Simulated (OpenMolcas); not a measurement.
Run report: AgH$_{8}$O$_{4}$ (charge +2), single-point calculation (part 1 of 2)

AgH$_{8}$O$_{4}$, charge +2, multiplicity 2, computed with CASPT2/ANO-R1, sfX2C (OpenMolcas 26.06).

The geometry comes from this level: GFN2-xTB.

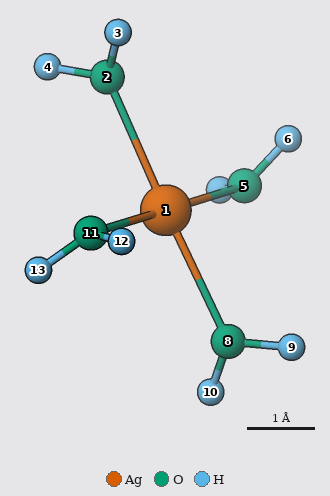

Figure 1. The structure (ball-and-stick view, seen at a tilt; atoms are numbered from 1 in the order of the input). Sticks mark near contacts.

**Input**
```
* AgH8O4 CASPT2
&GATEWAY
Coord
13
angstrom
Ag       0.001930      -0.000860       0.024290
O        2.199850      -0.108880      -0.031720
H        2.658740      -0.506190      -0.788690
H        2.737670      -0.313640       0.748720
O        0.104420       2.198350      -0.012500
H        0.493110       2.668800      -0.766310
H        0.309930       2.727760       0.774100
O       -2.195250       0.109440       0.003920
H       -2.669310       0.500770      -0.746770
H       -2.718490       0.318730       0.793360
O       -0.105680      -2.200460      -0.011750
H       -0.509150      -2.663830      -0.762010
H       -0.307760      -2.729990       0.775360
Basis
ANO-R1
Group
NoSym
RICD
&SEWARD
&RASSCF
FileOrb
$CurrDir/step2.RasOrb
Spin
2
Nactel
13 0 0
Inactive
36
Ras2
7
OrbListing
Nothing
&CASPT2
Imaginary
0.2
```

Run as:
```bash
export MOLCAS_MEM=1860
pymolcas step7.inp > step7.log
```

**Output**
```
--- Start Module: gateway ---

                                              &GATEWAY

                       available to each process: 1.9 GB of memory, 1 thread

++    Symmetry information:
      ---------------------

                    Character Table for C1

                             E
                    a        1  x, y, xy, Rz, z, xz, Ry, yz, Rx, I
--

++    Basis set information:
      ----------------------

      Basis set label: AG.ANO-R...6S4P3D1F.

      Electronic valence basis set:
      ------------------
      Associated Effective Charge  47.000000 au
      Associated Actual Charge     47.000000 au
      Nuclear Model: Finite nucleus - Gaussian distribution
        Gaussian exponent, Xi/bohr**(-2):  2.03890E+08

      Shell  nPrim  nBasis  Cartesian Spherical Contaminant
         s      23       6        X
         p      16       4        X
         d      12       3                 X
         f       6       1                 X

      Basis set label: O.ANO-R...3S2P1D.

      Electronic valence basis set:
      ------------------
      Associated Effective Charge   8.000000 au
      Associated Actual Charge      8.000000 au
      Nuclear Model: Finite nucleus - Gaussian distribution
        Gaussian exponent, Xi/bohr**(-2):  5.86314E+08

      Shell  nPrim  nBasis  Cartesian Spherical Contaminant
         s      13       3        X
         p       8       2        X
         d       4       1                 X

      Basis set label: H.ANO-R...2S1P.

      Electronic valence basis set:
      ------------------
      Associated Effective Charge   1.000000 au
      Associated Actual Charge      1.000000 au
      Nuclear Model: Finite nucleus - Gaussian distribution
        Gaussian exponent, Xi/bohr**(-2):  2.12482E+09

      Shell  nPrim  nBasis  Cartesian Spherical Contaminant
         s       7       2        X
         p       4       1        X

      Basis set label: O.ANO-R...3S2P1D.

      Electronic valence basis set:
      ------------------
      Associated Effective Charge   8.000000 au
      Associated Actual Charge      8.000000 au
      Nuclear Model: Finite nucleus - Gaussian distribution
        Gaussian exponent, Xi/bohr**(-2):  5.86314E+08

      Shell  nPrim  nBasis  Cartesian Spherical Contaminant
         s      13       3        X
         p       8       2        X
         d       4       1                 X

      Basis set label: H.ANO-R...2S1P.

      Electronic valence basis set:
      ------------------
      Associated Effective Charge   1.000000 au
      Associated Actual Charge      1.000000 au
      Nuclear Model: Finite nucleus - Gaussian distribution
        Gaussian exponent, Xi/bohr**(-2):  2.12482E+09

      Shell  nPrim  nBasis  Cartesian Spherical Contaminant
         s       7       2        X
         p       4       1        X

      Basis set label: O.ANO-R...3S2P1D.

      Electronic valence basis set:
      ------------------
      Associated Effective Charge   8.000000 au
      Associated Actual Charge      8.000000 au
      Nuclear Model: Finite nucleus - Gaussian distribution
        Gaussian exponent, Xi/bohr**(-2):  5.86314E+08

      Shell  nPrim  nBasis  Cartesian Spherical Contaminant
         s      13       3        X
         p       8       2        X
         d       4       1                 X

      Basis set label: H.ANO-R...2S1P.

      Electronic valence basis set:
      ------------------
      Associated Effective Charge   1.000000 au
      Associated Actual Charge      1.000000 au
      Nuclear Model: Finite nucleus - Gaussian distribution
        Gaussian exponent, Xi/bohr**(-2):  2.12482E+09

      Shell  nPrim  nBasis  Cartesian Spherical Contaminant
         s       7       2        X
         p       4       1        X

      Basis set label: O.ANO-R...3S2P1D.

      Electronic valence basis set:
      ------------------
      Associated Effective Charge   8.000000 au
      Associated Actual Charge      8.000000 au
      Nuclear Model: Finite nucleus - Gaussian distribution
        Gaussian exponent, Xi/bohr**(-2):  5.86314E+08

      Shell  nPrim  nBasis  Cartesian Spherical Contaminant
         s      13       3        X
         p       8       2        X
         d       4       1                 X

      Basis set label: H.ANO-R...2S1P.

      Electronic valence basis set:
      ------------------
      Associated Effective Charge   1.000000 au
      Associated Actual Charge      1.000000 au
      Nuclear Model: Finite nucleus - Gaussian distribution
        Gaussian exponent, Xi/bohr**(-2):  2.12482E+09

      Shell  nPrim  nBasis  Cartesian Spherical Contaminant
         s       7       2        X
         p       4       1        X
--

++    Molecular structure info:
      -------------------------

                    ************************************************
                    **** Cartesian Coordinates / bohr, angstrom ****
                    ************************************************

     Center  Label                x              y              z                     x              y              z
        1      AG1              0.003647      -0.001625       0.045901              0.001930      -0.000860       0.024290
        2      O2               4.157114      -0.205753      -0.059942              2.199850      -0.108880      -0.031720
        3      H3               5.024290      -0.956560      -1.490408              2.658740      -0.506190      -0.788690
        4      H4               5.173447      -0.592694       1.414876              2.737670      -0.313640       0.748720
        5      O5               0.197325       4.154279      -0.023622              0.104420       2.198350      -0.012500
        6      H6               0.931843       5.043301      -1.448116              0.493110       2.668800      -0.766310
        7      H7               0.585683       5.154719       1.462837              0.309930       2.727760       0.774100
        8      O8              -4.148421       0.206812       0.007408             -2.195250       0.109440       0.003920
        9      H9              -5.044265       0.946318      -1.411191             -2.669310       0.500770      -0.746770
       10      H10             -5.137202       0.602312       1.499233             -2.718490       0.318730       0.793360
       11      O11             -0.199706      -4.158267      -0.022204             -0.105680      -2.200460      -0.011750
       12      H12             -0.962154      -5.033909      -1.439990             -0.509150      -2.663830      -0.762010
       13      H13             -0.581582      -5.158933       1.465218             -0.307760      -2.729990       0.775360

                    ***************************************
                    *    InterNuclear Distances / bohr    *
                    ***************************************

               1 AG1           2 O2            3 H3            4 H4            5 O5            6 H6
    1 AG1      0.000000
    2 O2       4.159827        0.000000
    3 H3       5.336573        1.833559        0.000000
    4 H4       5.380546        1.832414        2.931778        0.000000
    5 O5       4.160996        5.889918        7.181347        7.026010        0.000000
    6 H6       5.342744        6.315218        7.262799        7.612645        1.832774        0.000000
    7 H7       5.379067        6.618810        8.109910        7.354090        1.833374        2.933579
    8 O8       4.157475        8.316048        9.366724        9.461363        5.871029        7.163746
    9 H9       5.338832        9.371153       10.247099       10.712462        6.300050        7.245723
   10 H10      5.376359        9.458768       10.706258       10.380011        6.587316        8.077286
   11 O11      4.162170        5.882658        6.300531        6.606760        8.322023        9.379898
   12 H12      5.335216        7.170950        7.243261        8.094458        9.368741       10.253656
   13 H13      5.380965        7.022489        7.604043        7.346661        9.463576       10.717442

               7 H7            8 O8            9 H9           10 H10          11 O11          12 H12
    7 H7       0.000000
    8 O8       7.000843        0.000000
    9 H9       7.593878        1.833529        0.000000
   10 H10      7.312807        1.832935        2.932157        0.000000
   11 O11      9.463292        5.886182        7.173271        7.025436        0.000000
   12 H12     10.706557        6.301779        7.240689        7.605067        1.832537        0.000000
   13 H13     10.379496        6.605965        8.090943        7.344847        1.832918        2.932695

              13 H13
   13 H13      0.000000

                    *******************************************
                    *    InterNuclear Distances / angstrom    *
                    *******************************************

               1 AG1           2 O2            3 H3            4 H4            5 O5            6 H6
    1 AG1      0.000000
    2 O2       2.201285        0.000000
    3 H3       2.823993        0.970278        0.000000
    4 H4       2.847262        0.969672        1.551430        0.000000
    5 O5       2.201904        3.116810        3.800205        3.718004        0.000000
    6 H6       2.827259        3.341869        3.843308        4.028438        0.969862        0.000000
    7 H7       2.846480        3.502523        4.291579        3.891617        0.970180        1.552383
    8 O8       2.200041        4.400663        4.956657        5.006738        3.106815        3.790891
    9 H9       2.825188        4.959001        5.422531        5.668791        3.333843        3.834271
   10 H10      2.845047        5.005365        5.665508        5.492865        3.485858        4.274316
   11 O11      2.202526        3.112969        3.334097        3.496147        4.403825        4.963628
   12 H12      2.823275        3.794703        3.832969        4.283403        4.957724        5.426001
   13 H13      2.847484        3.716141        4.023886        3.887686        5.007909        5.671426

               7 H7            8 O8            9 H9           10 H10          11 O11          12 H12
    7 H7       0.000000
    8 O8       3.704687        0.000000
    9 H9       4.018507        0.970262        0.000000
   10 H10      3.869771        0.969947        1.551631        0.000000
   11 O11      5.007758        3.114833        3.795932        3.717700        0.000000
   12 H12      5.665666        3.334758        3.831608        4.024428        0.969737        0.000000
   13 H13      5.492593        3.495726        4.281543        3.886726        0.969938        1.551915

              13 H13
   13 H13      0.000000

                    **************************************
                    *    Valence Bond Angles / degree    *
                    **************************************
                          Atom centers                 Phi
                      3 H3       2 O2       4 H4       106.21
                      2 O2       3 H3       4 H4        36.88
                      2 O2       4 H4       3 H3        36.91
                      6 H6       5 O5       7 H7       106.29
                      5 O5       6 H6       7 H7        36.86
                      5 O5       7 H7       6 H6        36.85
                      9 H9       8 O8      10 H10      106.21
                      8 O8       9 H9      10 H10       36.89
                      8 O8      10 H10      9 H9        36.90
                     12 H12     11 O11     13 H13      106.28
                     11 O11     12 H12     13 H13       36.87
                     11 O11     13 H13     12 H12       36.86
--

            Nuclear Potential Energy            555.49636400 au

--- Stop Module: gateway /rc=_RC_ALL_IS_WELL_ ---
--- Module gateway spent 5 seconds ---

--- Start Module: seward ---

                                              &SEWARD

                       available to each process: 1.9 GB of memory, 1 thread

               SEWARD will generate:
                  Multipole Moment integrals up to order  2
                  Kinetic Energy integrals
                  Nuclear Attraction integrals (finite nuclei - Gaussian type)
                  One-Electron Hamiltonian integrals
                  Velocity integrals
                  Relativistic X2C integrals
                  Orbital angular momentum around (  0.0027  -0.0012   0.0189 )
                  Velocity quadrupole around (  0.0027  -0.0012   0.0189 )
                  Atomic mean-field integrals
                  RI decomposed two-electron repulsion integrals stored Cholesky style
                   - acCD auxiliary basis
                   - CD Threshold:   1.00E-04

                   Integrals are discarded if absolute value <: 1.00E-14
                   Integral cutoff threshold is set to       <: 1.00E-16

            Nuclear Potential Energy            555.49636400 au

      Basis set specifications :
      Symmetry species         a
      Basis functions          136

--- Stop Module: seward /rc=_RC_ALL_IS_WELL_ ---
--- Module seward spent 9 seconds ---

--- Start Module: rasscf ---

                                              &RASSCF

                       available to each process: 1.9 GB of memory, 1 thread

      Header of the ONEINT file:
      --------------------------

      OrdInt status: non-squared

      Cartesian coordinates in angstrom:
      -----------------------------------------------------
      No.  Label        X            Y            Z
      -----------------------------------------------------
       1   AG1        0.00193000  -0.00086000   0.02429000
       2   O2         2.19985000  -0.10888000  -0.03172000
       3   H3         2.65874000  -0.50619000  -0.78869000
       4   H4         2.73767000  -0.31364000   0.74872000
       5   O5         0.10442000   2.19835000  -0.01250000
       6   H6         0.49311000   2.66880000  -0.76631000
       7   H7         0.30993000   2.72776000   0.77410000
       8   O8        -2.19525000   0.10944000   0.00392000
       9   H9        -2.66931000   0.50077000  -0.74677000
      10   H10       -2.71849000   0.31873000   0.79336000
      11   O11       -0.10568000  -2.20046000  -0.01175000
      12   H12       -0.50915000  -2.66383000  -0.76201000
      13   H13       -0.30776000  -2.72999000   0.77536000
      -----------------------------------------------------
      Nuclear repulsion energy =  555.49636400

++    Wave function specifications:
      -----------------------------

      Number of closed shell electrons          72
      Number of electrons in active shells      13
      Max number of holes in RAS1 space          0
      Max nr of electrons in RAS3 space          0
      Number of inactive orbitals               36
      Number of active orbitals                  7
      Number of secondary orbitals              93
      Spin quantum number                      0.5
      State symmetry                             1
--

++    Orbital specifications:
      -----------------------

      Symmetry species                           1
                                                 a
      Frozen orbitals                            0
      Inactive orbitals                         36
      Active orbitals                            7
      RAS1 orbitals                              0
      RAS2 orbitals                              7
      RAS3 orbitals                              0
      Secondary orbitals                        93
      Deleted orbitals                           0
      Number of basis functions                136
--

++    CI expansion specifications:
      ----------------------------
```

The OpenMolcas run behind this (13 atoms in its input) took 35 s on one thread of Arm Neoverse V1. The host was shared with other jobs.
